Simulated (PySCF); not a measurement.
```xyz
25

C    -1.9114    1.1588   -1.3957
Si   -1.1242    0.1171   -0.0174
C    -1.2413   -1.7408   -0.4735
C    -1.9859    0.3841    1.6611
N     0.4823    0.7600    0.1694
C     1.4121    0.3504    1.2072
C     2.4403   -0.5468    0.4904
C     2.1662   -0.2464   -1.0019
N     1.2427    0.8845   -1.0244
H    -2.9056    0.7968   -1.6351
H    -1.3129    1.1195   -2.2988
H    -1.9986    2.1997   -1.1039
H    -0.6922   -2.3607    0.2307
H    -0.8330   -1.9271   -1.4629
H    -2.2702   -2.0880   -0.4770
H    -3.0584    0.2539    1.5641
H    -1.8081    1.3851    2.0398
H    -1.6414   -0.3196    2.4125
H     1.9062    1.2431    1.6142
H     0.8893   -0.1555    2.0143
H     2.2725   -1.5986    0.7139
H     3.4600   -0.2904    0.7740
H     3.0690   -0.0189   -1.5674
H     1.6583   -1.0916   -1.4723
H     1.7735    1.7556   -0.9521
```

Geometry: GFN2-xTB.

Method: PBE0/pcSseg-1, SCF density, gas phase, non-relativistic (PySCF).

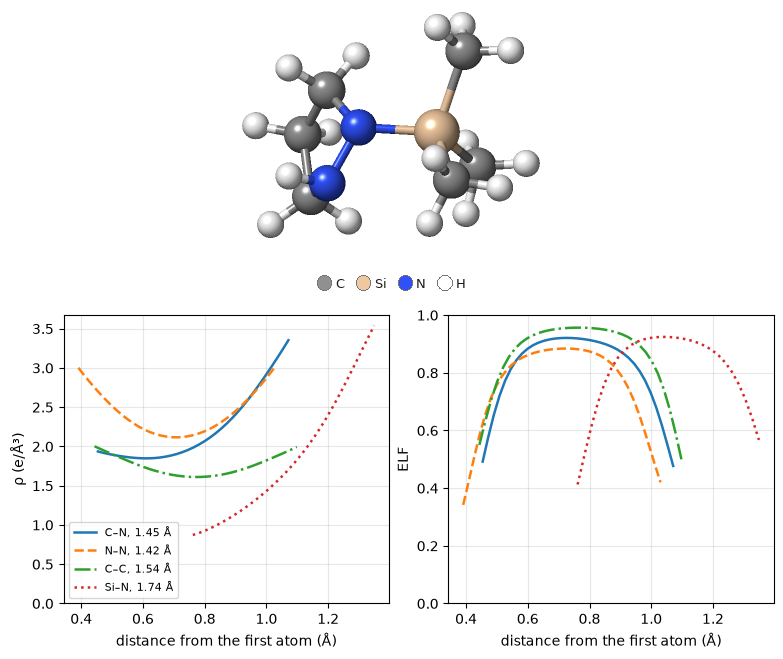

C6H16N2Si (SMILES C[Si](C)(C)N1CCCN1). Electron density and electron localisation function along straight lines between neighbouring atoms. The curves leave out the atomic cores. The structure is drawn too.

Q: What can be read from the curves?

A: C–N (1.45 Å): ρ at the midpoint is about 1.9 e/Å³; the ELF peaks at about 0.90 between the atoms, as expected for localised, covalent bonding.
N–N (1.42 Å): the density is about 2.1 e/Å³ at the midpoint; the ELF peaks at about 0.90 between the atoms: a covalent bond.
C–C (1.54 Å): the density is about 1.6 e/Å³ at the midpoint; the ELF peaks at about 0.95 between the atoms, as expected for a covalent bond.
Si–N (1.74 Å): ρ at the midpoint is about 1.1 e/Å³; the ELF peaks at about 0.90 between the atoms; a polar covalent bond.

The PBE0/pcSseg-1 NMR shielding run behind this (25 atoms in its input) took 72 s of wall time on one thread of Arm Neoverse V1, with a peak memory of 1.1 GiB. The host was shared, so the time is rough.
